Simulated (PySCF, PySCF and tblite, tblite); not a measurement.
# C₆H₁₁NO: a path driven as rotation about a bond, and NMR exchange, part 2 of 2

PySCF and tblite. Atoms count from 0.

## Step 9: Shieldings, end: BP86/pcSseg-1 in acetone

Job settings and geometry (Å):

```
{"job": {"kind": "nmr", "xc": "BP86", "basis": "pcSseg-1", "solvent": "acetone", "pop": false}, "charge": 0, "multiplicity": 1}
C     -1.531256     1.764872    -0.135314
N     -1.707288     0.337819    -0.209004
C     -0.773784    -0.623552    -0.051014
C     -1.385085    -1.971967     0.236359
C      0.587288    -0.526888    -0.096851
C      1.468124     0.541172    -0.492044
C      2.924240     0.281426    -0.143430
O      1.157294     1.556499    -1.102020
H     -1.471047     2.103293     0.904749
H     -2.378923     2.249547    -0.616336
H     -0.609804     2.049436    -0.645133
H     -2.660061     0.024323    -0.095039
H     -2.164373    -2.193519    -0.491838
H     -0.641505    -2.761059     0.193953
H     -1.837001    -1.976842     1.228811
H      1.113110    -1.431915     0.175107
H      3.286861    -0.580555    -0.699872
H      3.522785     1.149665    -0.405789
H      3.026886     0.073034     0.919322
```

The log of the run:

```text
coarse grid: 15488 points
cycle   1  E = -364.9242504094  dE =  8.917e-01  |g| = 9.671e-01  |ddm| = 3.919e+00
cycle   2  E = -364.1150668245  dE =  8.092e-01  |g| = 2.095e+00  |ddm| = 4.198e+00
cycle   3  E = -365.0639183456  dE = -9.489e-01  |g| = 4.950e-01  |ddm| = 3.755e+00
cycle   4  E = -365.1197388328  dE = -5.582e-02  |g| = 9.102e-02  |ddm| = 5.265e-01
cycle   5  E = -365.1206934431  dE = -9.546e-04  |g| = 6.366e-02  |ddm| = 1.100e-01
cycle   6  E = -365.1215989440  dE = -9.055e-04  |g| = 2.075e-02  |ddm| = 7.291e-02
cycle   7  E = -365.1216905778  dE = -9.163e-05  |g| = 8.459e-03  |ddm| = 2.343e-02
cycle   8  E = -365.1217072179  dE = -1.664e-05  |g| = 1.078e-03  |ddm| = 8.456e-03
cycle   9  E = -365.1217074565  dE = -2.386e-07  |g| = 4.715e-04  |ddm| = 1.473e-03
final grid: 148544 points
cycle  10  E = -365.1994682707  dE = -6.575e-05  |g| = 9.989e-03  |ddm| = 5.352e-02
cycle  11  E = -365.1993644889  dE =  1.038e-04  |g| = 2.451e-02  |ddm| = 3.129e-02
cycle  12  E = -365.1994864145  dE = -1.219e-04  |g| = 3.388e-03  |ddm| = 2.597e-02
cycle  13  E = -365.1994889572  dE = -2.543e-06  |g| = 3.686e-04  |ddm| = 3.149e-03
cycle  14  E = -365.1994889856  dE = -2.838e-08  |g| = 1.491e-04  |ddm| = 5.323e-04
cycle  15  E = -365.1994889907  dE = -5.094e-09  |g| = 3.503e-05  |ddm| = 1.409e-04
cycle  16  E = -365.1994889909  dE = -2.628e-10  |g| = 1.676e-05  |ddm| = 4.454e-05
converged SCF energy = -365.1994889909

GIAO shielding tensors (ppm)
atom      isotropic    diamagn.    paramagn.     s11        s22        s33       span
  0 C      146.504     249.140    -102.636    123.748    137.151    178.613     54.865
  1 N      132.632     327.227    -194.595     58.457    154.520    184.919    126.462
  2 C       26.721     253.880    -227.159    -59.363      7.224    132.302    191.665
  3 C      153.755     249.737     -95.981    123.027    149.606    188.632     65.604
  4 C       83.882     261.235    -177.353      2.194    113.634    135.817    133.624
  5 C       -9.706     246.435    -256.141    -79.353    -48.713     98.948    178.302
  6 C      147.494     252.864    -105.370    118.186    135.973    188.323     70.137
  7 O     -219.306     406.193    -625.498   -725.654   -233.242    300.979   1026.633
  8 H       29.033      30.863      -1.830     24.742     27.021     35.337     10.595
  9 H       28.723      28.689       0.033     24.546     26.825     34.796     10.250
 10 H       25.900      31.536      -5.636     19.796     25.084     32.818     13.022
 11 H       26.938      33.514      -6.576     18.668     29.724     32.422     13.754
 12 H       29.588      29.211       0.378     25.813     28.561     34.391      8.578
 13 H       30.135      30.641      -0.505     25.797     29.621     34.988      9.192
 14 H       29.320      29.629      -0.309     25.992     27.468     34.499      8.507
 15 H       26.392      36.679     -10.287     22.678     23.827     32.670      9.992
 16 H       29.055      29.157      -0.102     25.885     28.787     32.492      6.607
 17 H       30.316      28.993       1.322     27.409     28.795     34.744      7.335
 18 H       28.990      30.397      -1.407     25.719     29.233     32.016      6.297
```

Run time: 18 s. Hardware: 1 thread of Arm Neoverse V2, shared host; peak memory 0.78 GiB.

This run: HOMO -5.16 eV, LUMO -1.68 eV; dipole 5.55 D.

## Step 10: Single-point energy: BP86/pcSseg-1 in acetone

Job settings and geometry (Å):

```
{"job": {"kind": "sp", "xc": "BP86", "basis": "pcSseg-1", "solvent": "acetone", "pop": false}, "charge": 0, "multiplicity": 1}
C     -2.407203     0.006541    -1.570355
N     -1.617186     0.328228    -0.398166
C     -0.810918    -0.724292     0.092448
C     -1.495561    -1.970370     0.590718
C      0.523913    -0.614698     0.091353
C      1.287573     0.551622    -0.381020
C      2.783851     0.306236    -0.406310
O      0.807750     1.609602    -0.712681
H     -1.735986    -0.354957    -2.348710
H     -2.879014     0.922206    -1.922232
H     -3.189871    -0.748666    -1.400122
H     -2.209849     0.695621     0.339930
H     -1.915086    -2.524681    -0.248913
H     -0.800502    -2.617394     1.117321
H     -2.315469    -1.707621     1.258816
H      1.114510    -1.442667     0.458551
H      3.007328    -0.555433    -1.031913
H      3.297900     1.181528    -0.793692
H      3.136343     0.096470     0.601661
```

The log of the run:

```text
coarse grid: 15488 points
cycle   1  E = -364.8900271819  dE =  8.494e-01  |g| = 9.848e-01  |ddm| = 3.909e+00
cycle   2  E = -363.9940368623  dE =  8.960e-01  |g| = 2.189e+00  |ddm| = 3.891e+00
cycle   3  E = -365.0328176136  dE = -1.039e+00  |g| = 5.034e-01  |ddm| = 3.432e+00
cycle   4  E = -365.0909263751  dE = -5.811e-02  |g| = 9.120e-02  |ddm| = 5.265e-01
cycle   5  E = -365.0922419046  dE = -1.316e-03  |g| = 4.914e-02  |ddm| = 1.039e-01
cycle   6  E = -365.0926799578  dE = -4.381e-04  |g| = 2.320e-02  |ddm| = 6.170e-02
cycle   7  E = -365.0928113007  dE = -1.313e-04  |g| = 6.999e-03  |ddm| = 2.264e-02
cycle   8  E = -365.0928219753  dE = -1.067e-05  |g| = 1.384e-03  |ddm| = 7.038e-03
cycle   9  E = -365.0928223530  dE = -3.777e-07  |g| = 5.525e-04  |ddm| = 2.137e-03
final grid: 148544 points
cycle  10  E = -365.1720841293  dE = -5.928e-05  |g| = 9.769e-03  |ddm| = 5.565e-02
cycle  11  E = -365.1719962591  dE =  8.787e-05  |g| = 2.287e-02  |ddm| = 2.619e-02
cycle  12  E = -365.1721015982  dE = -1.053e-04  |g| = 3.745e-03  |ddm| = 2.129e-02
cycle  13  E = -365.1721046362  dE = -3.038e-06  |g| = 3.695e-04  |ddm| = 3.313e-03
cycle  14  E = -365.1721046357  dE =  4.889e-10  |g| = 1.987e-04  |ddm| = 5.213e-04
cycle  15  E = -365.1721046439  dE = -8.230e-09  |g| = 6.361e-05  |ddm| = 2.394e-04
cycle  16  E = -365.1721046081  dE =  3.576e-08  |g| = 2.489e-05  |ddm| = 7.032e-05
cycle  17  E = -365.1721046449  dE = -3.677e-08  |g| = 6.276e-06  |ddm| = 2.644e-05
cycle  18  E = -365.1721046449  dE = -7.390e-12  |g| = 1.903e-06  |ddm| = 6.189e-06
converged SCF energy = -365.1721046449
```

It took 12 s on 1 thread of Arm Neoverse V2, shared host; peak memory 0.67 GiB.

In short: HOMO -4.69 eV, LUMO -2.33 eV; dipole 4.75 D.

## Step 11: The path in numbers

Job settings and geometry (Å):

```
{"job": {"smiles": "CNC(C)=CC(C)=O", "charge": 0, "mult": 1, "motion": "rotation", "what": "enamine", "atoms": [2, 1], "drives": [{"terms": [["t", [3, 2, 1, 0], 0.25], ["t", [3, 2, 1, 11], 0.25], ["t", [4, 2, 1, 0], 0.25], ["t", [4, 2, 1, 11], 0.25]], "by": 180, "n": 12}], "flip": [2, 1], "study": "path", "level": {"kind": "nmr", "xc": "BP86", "basis": "pcSseg-1", "solvent": "acetone"}, "fields": [300, 500, 900], "first": 4, "seed": 43, "kind": "path"}, "charge": 0, "multiplicity": 1}
C     -2.433482     1.157101     0.009143
N     -1.053240     0.810356    -0.169713
C     -0.488510    -0.352712     0.170914
C     -1.354835    -1.404094     0.791417
C      0.850555    -0.565924    -0.047855
C      1.708367     0.411570    -0.634900
C      3.156870     0.000759    -0.797441
O      1.331089     1.531004    -0.999431
H     -3.092283     0.472527    -0.534388
H     -2.593418     2.163079    -0.370528
H     -2.718589     1.135653     1.065876
H     -0.392407     1.474668    -0.585898
H     -2.162616    -1.676517     0.113181
H     -0.774002    -2.292191     1.019556
H     -1.802551    -1.030457     1.711540
H      1.281939    -1.511980     0.234100
H      3.221285    -0.882751    -1.429277
H      3.722490     0.811164    -1.249309
H      3.583535    -0.242006     0.173630
```

The log of the run:

```text
stationary points (kcal/mol above the start)
  n  kind          group   xTB      DFT    lowest mode
  0  minimum      Cs       0.00     0.00      46.4
  1  saddle       C1      18.23    23.27    -228.4
  2  saddle       C1      21.71    26.13    -200.1
  3  minimum      C1       8.30     8.90      46.3

GFN2-xTB energies: T/K, barrier G, reaction G (kcal/mol), k forward, k back (1/s)
 150.00    18.02     8.76   3.44e-14      0.101
 200.00    18.09     8.77   1.41e-07        270
 250.00    18.17     8.77    0.00136   3.17e+04
 298.15    18.25     8.77      0.523   7.01e+05
 350.00    18.34     8.76       51.9   7.71e+06
 400.00    18.44     8.76   1.44e+03   4.38e+07
 500.00    18.64     8.74   1.56e+05   5.13e+08

BP86/pcSseg-1 + D3(BJ), IEF-PCM acetone energies: T/K, barrier G, reaction G (kcal/mol), k forward, k back (1/s)
 150.00    23.06     9.37   1.57e-21   3.52e-08
 200.00    23.13     9.38   4.41e-13    0.00388
 250.00    23.21     9.38   5.38e-08       4.25
 298.15    23.29     9.38   0.000107        399
 350.00    23.38     9.37     0.0377   1.34e+04
 400.00    23.48     9.36       2.61    1.7e+05
 500.00    23.68     9.34   1.02e+03   6.18e+06
```

Barriers by level (kcal/mol; entropies in cal/(mol K)). Zero-point and thermal terms come from xTB in every row. ΔG‡ leaves symmetry out; the rate counts equivalent paths (a factor of 2) and all 2 saddles; effective ΔG‡, where given, is the barrier that would give that rate by Eyring's equation alone:

```csv
level,ΔE‡,with zero-point,ΔH‡,ΔS‡,ΔG‡ (298 K),ΔE of reaction,k at 298 K (1/s),effective ΔG‡
GFN2-xTB,18.23,17.87,17.51,-2.5,18.25,8.30,0.52,17.84
"BP86/pcSseg-1 + D3(BJ), IEF-PCM acetone",23.27,22.91,22.55,-2.5,23.29,8.90,0.00011,22.87
```

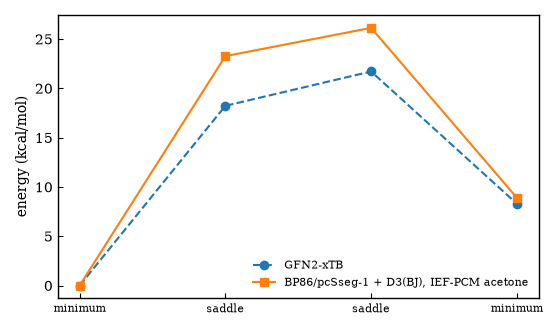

The xTB stationary points, at both levels.

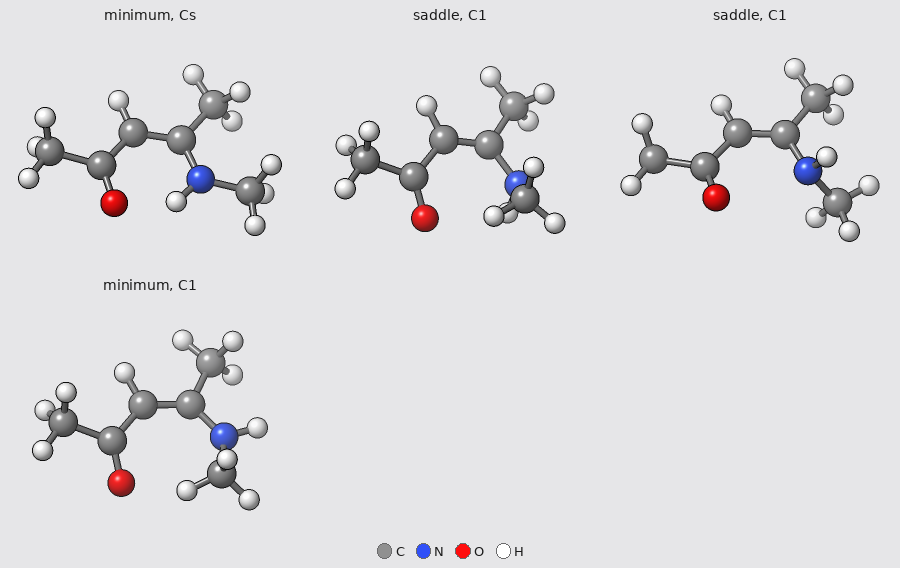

The stationary points in order.

Sites that the driver pairs across this motion, and where their lines would merge (no couplings; faster rotations or exchange between molecules can average them sooner):

```csv
nucleus,sites: shielding (ppm),proton frequency (MHz),spread (Hz),coalescence (K),lines at 298 K
$^{17}$O,O7: -124.8; O7 (end): -219.3,900,11539,not given,–
$^{1}$H,H11: 20.35; H11 (end): 26.94,900,5927,not given,–
$^{13}$C,C2: 18.2; C2 (end): 26.7,900,1922,not given,–
$^{13}$C,C3: 161.7; C3 (end): 153.8,900,1791,not given,–
$^{13}$C,C0: 151.9; C0 (end): 146.5,900,1227,not given,–
$^{1}$H,"H8, H9, H10: 28.60; H8, H9, H10 (end): 27.89",900,646,not given,–
$^{13}$C,C6: 150.1; C6 (end): 147.5,900,593,not given,–
$^{13}$C,C4: 85.9; C4 (end): 83.9,900,449,not given,–
```

A dash: the driver gave no coalescence for this row (it judged the minor form too scarce).

Rows that set an atom against itself at the end compare its shielding in the two forms.

Lines of quadrupolar nuclei are broad, so their coalescence could hardly be seen.

## Step 12: Outcome

This closing draws on all 2 parts.

| quantity | value |
| --- | --- |
| barrier (BP86/pcSseg-1 + D3(BJ), IEF-PCM acetone) | ΔE‡ 23.3, ΔG‡(298 K) 23.3 kcal/mol |
| barrier (GFN2-xTB) | ΔE‡ 18.2 kcal/mol |
| rate at 298 K | 0.00011 s⁻¹ |
| end of the path | 8.9 kcal/mol from the start |

In words: The barrier is 23.3 kcal/mol at the DFT level (xTB: 18.2); with thermal terms and the count of paths the DFT value gives a rate of 0.00011 s⁻¹ at 298 K. An error of 1.4 kcal/mol changes that rate tenfold.
